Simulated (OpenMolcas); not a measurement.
Multiconfigurational calculation for Pa⁴⁺ complex

- system: Pa⁴⁺ with 6 ligands (F; octahedron, 2.26 Å), neutralised by 6 outer point charges of +0.33 e, whose field is part of the energies.
- method: state-averaged SS-CASPT2, IPEA shift 0.25, imaginary shift 0.1 hartree, closed shells 6s 6p of the metal and the valence shells of the ligands correlated, active space 1 electron in the shell 5f, basis ANO-RCC-VDZP on the metal and ANO-RCC-VDZP on the ligands, DKH2 scalar Hamiltonian, spin-orbit coupling by RASSI with atomic mean-field integrals (OpenMolcas)

### Input file
```
&GATEWAY
Coord
7

Pa 0.0 0.0 0.0
F 2.260000 0.000000 0.000000
F 0.000000 2.260000 0.000000
F -2.260000 0.000000 0.000000
F 0.000000 -2.260000 0.000000
F 0.000000 0.000000 2.260000
F 0.000000 0.000000 -2.260000
Basis=Pa.ANO-RCC-VDZP,F.ANO-RCC-VDZP
Group=XYZ
NoMove
AngMom=0.0 0.0 0.0
AMFI
RICD
XField
3 Angstrom 0
5.060000 0.000000 0.000000 0.333333
0.000000 5.060000 0.000000 0.333333
0.000000 0.000000 5.060000 0.333333
&SEWARD
&RASSCF
FileOrb=start.orb
Symmetry=2
Spin=2
nActEl=1 0 0
Inactive=36 37
Ras2=0 7
CIRoot=7 7 1
SDav=7
CIMx=300
Iter=150 100
PrWF=0.3
OrbListing=Nothing
MaxOrb=0
LevShft=1.0
>>> COPY $Project.JobIph JOB001
&RASSI
NrOfJobIphs=1 7
1 2 3 4 5 6 7
IphNames
JOB001
EJob
SpinOrbit
DIPRint=1.0
SOCoupling=1000.0
Subsets=2
Property=9
'ANGMOM' 1 'ANGMOM' 2 'ANGMOM' 3 'MLTPL  1' 1 'MLTPL  1' 2 'MLTPL  1' 3
'AMFI' 1 'AMFI' 2 'AMFI' 3
SOProperty=3
'ANGMOM' 1 'ANGMOM' 2 'ANGMOM' 3
>>> COPY JOB001 $Project.JobIph
&CASPT2
Multistate=7 1 2 3 4 5 6 7
NoMult
Frozen=23 22
IPEA=0.25
Imaginary=0.1
MaxIter=60
WThr=0.0 0.3 0.05
PrWF=0.5
NoMix
```

The file start.orb holds starting orbitals from an earlier step. A driver script formed the levels outside the program, from RASSI's spin-orbit matrix and the CASPT2 energies (for multi-state variants, the effective Hamiltonian), averaged over the components of each term or state. The log and the time are those of the CASPT2 step.

Run as:
```bash
OMP_NUM_THREADS=1 MOLCAS_MEM=2457 MOLCAS_PROJECT=a pymolcas a.inp > a.log  # once for each step of the input, in one work folder
```

### Log (extracts)
```
--- CASPT2 ---
Orbital specifications:
      -----------------------

      Symmetry species                           1   2
                                                ag  au
      Frozen orbitals                           23  22
      Inactive orbitals                         13  15
      Active orbitals                            0   7
      Secondary orbitals                        48  40
      Deleted orbitals                           0   0
      Number of basis functions                 84  84
Type of calculation                        SS-CASPT2
      Fock operator                              state-specific
      IPEA shift                                 0.25
      Real shift                                 0.00
      Imaginary shift                            0.10
      The input orbitals will be transformed to quasi-canonical
Reference energy:      -27776.1528761698
      E2 (Non-variational):      -1.5389001718
      Shift correction:          -0.0013293794
      E2 (Variational):          -1.5402295512
      Total energy:          -27777.6931057210
      Residual norm:              0.0000003295
      Reference weight:           0.70805
      Contributions to the CASPT2 correlation energy
      Active & Virtual Only:          0.0000000001
      One Inactive Excited:          -0.0410794320
      Two Inactive Excited:          -1.4978207400
Reference energy:      -27776.1428824637
      E2 (Non-variational):      -1.5396939839
      Shift correction:          -0.0013404843
      E2 (Variational):          -1.5410344682
      Total energy:          -27777.6839169319
      Residual norm:              0.0000006533
      Reference weight:           0.70758
      Contributions to the CASPT2 correlation energy
      Active & Virtual Only:          0.0000000002
      One Inactive Excited:          -0.0438385931
      Two Inactive Excited:          -1.4958553910
::    CASPT2 Root  1     Total energy: -27777.69310572
::    CASPT2 Root  2     Total energy: -27777.68391693
::    CASPT2 Root  3     Total energy: -27777.68391675
::    CASPT2 Root  4     Total energy: -27777.68361935
::    CASPT2 Root  5     Total energy: -27777.66453757
::    CASPT2 Root  6     Total energy: -27777.66472494
::    CASPT2 Root  7     Total energy: -27777.66426166
```

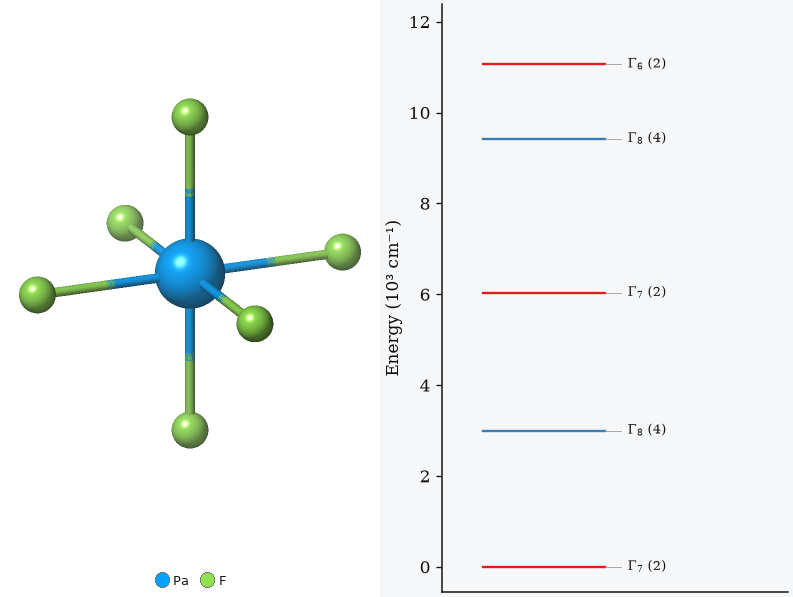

Figure 1. Pa⁴⁺ (5f) with 6 ligands, F⁻, at 2.26 Å (arrangement: octahedron, Oh), neutralised by outer point charges of +0.33 e, and its levels. Labels give the representation in O, Td, D4 or D3 as the site allows (double group for half-integer spin) where it could be assigned and, in brackets, the degeneracy; spin-free states, where drawn, share the zero of the spin-orbit levels. The ground level is Γ₇, a Kramers doublet, 100 % from states of spin multiplicity 2, effective J = 2.60, with |mJ| = 3/2 the largest share (81 %). Its principal g values are 1.05, 1.05 and 1.05, isotropic. The next level lies at 3,000 cm⁻¹ (Γ₈). The lowest J multiplet spreads over 3,000 cm⁻¹.

### Key numbers

- outcome: converged
- energy of the lowest spin-free term: −27777.69311 hartree
- energy of the lowest spin-orbit level: −27777.70417 hartree
- CASPT2 correlation energy: −1.5402 hartree
- largest spread among components of a term: 101.7 cm⁻¹
- lowest reference weight: 0.708
- hardware: 1 thread of Arm Neoverse V2, 24 GiB of memory available, shared host
- wall time: 28 s
- peak memory: 1.3 GiB

### Notes

The components of ²T1, which symmetry makes degenerate, are split by 102 cm⁻¹ in CASPT2, and those of 1 more by over 50 cm⁻¹. This is an artefact; the levels of such states rest on averages and are uncertain by about as much. Caveats: covalent bonds, ligand orbitals missing from the active space; distances are set from ionic radii, not optimised.
